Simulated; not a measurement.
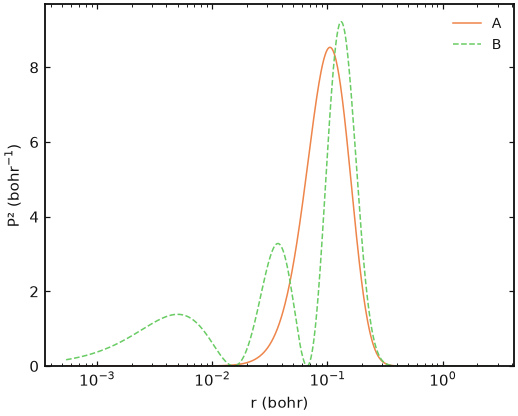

Np⁷⁰⁺ (Z = 93, 23 electrons) in the configuration [Ar] 3d4 7s1 (open shells shared over both j by 2j + 1). Method: Dirac Kohn-Sham, PBE, spin-unpolarised, spherical densities, point nucleus; computed with the in-house radial solver.

```
Z 93
configuration [Ar] 3d4 7s1
relativity Dirac
functional pbe,pbe
spin unpolarised
j_filling average
nucleus point
c 137.035999084
```

The plot shows the radial probability densities P² (large components) of 3s and 3d3/2.

### Which curve belongs to which orbital?

A is 3d3/2; B is 3s. 3d3/2: outer maximum at 0.105 bohr, ⟨r⟩ = 0.124 bohr, 0 nodes, eigenvalue −8772 eV; 3s: outer maximum at 0.131 bohr, ⟨r⟩ = 0.139 bohr, 2 nodes, eigenvalue −10.54 keV.

Cost: the run behind this took 0.11 s of wall time on one thread (processor not recorded).
